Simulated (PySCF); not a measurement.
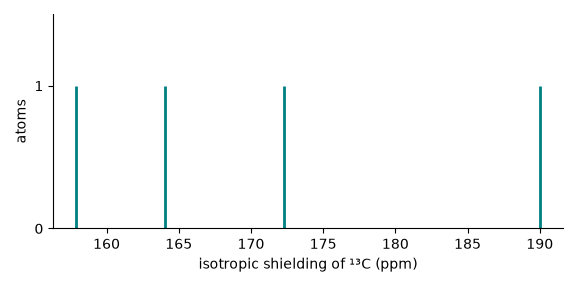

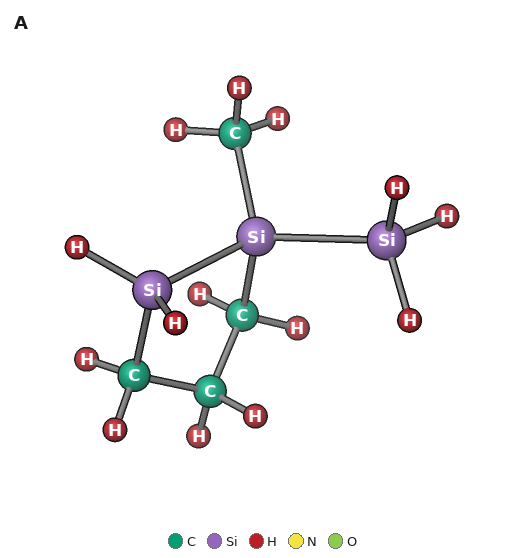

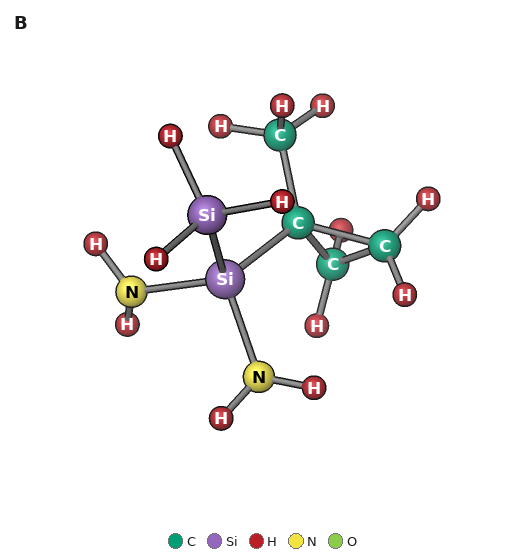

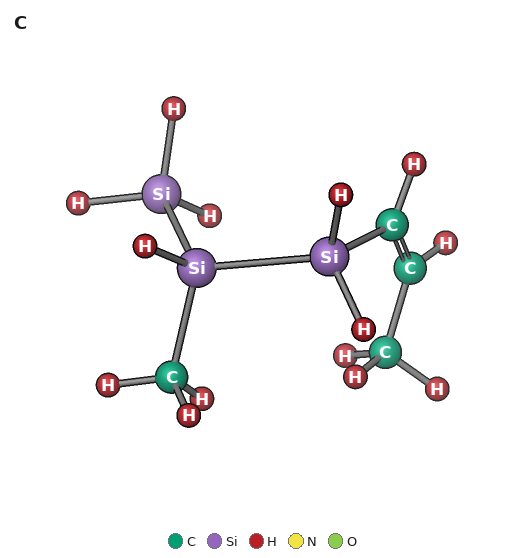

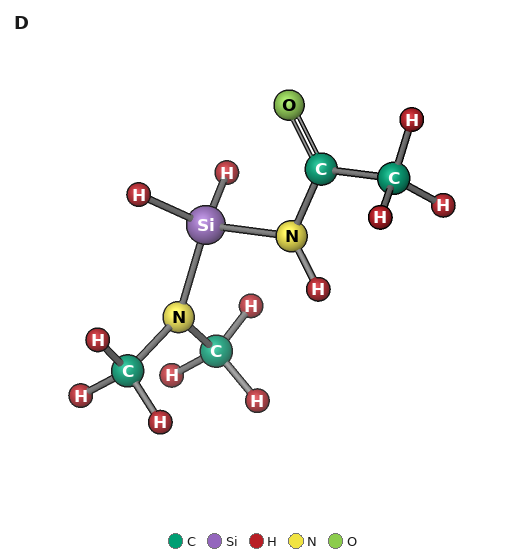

The sticks are computed shieldings of one of the molecules, for one fixed geometry (GFN2-xTB) with near-equal lines merged to their mean. Low shielding means a high chemical shift. Method: GIAO PBE0/pcSseg-1 NMR shielding, non-relativistic, gas phase (PySCF 2.14.0).

Which molecule gives this pattern?

Answer. A, `C[Si@]1([SiH3])CCC[SiH2]1`. Its 4 C atoms give lines at 157.9, 164.0, 172.3, 190.0 ppm.

The geometry is semi-empirical. Around Si such bond lengths and angles can be off by a tenth of an ångström or more and by several degrees, and values that hang on the shape move with them.

Run times: 4 timed runs behind this (PBE0/pcSseg-1 NMR shielding; inputs of 20 to 22 atoms) took 71 to 92 s of wall time each, on one thread of Arm Neoverse N1. The hosts were shared with other jobs.
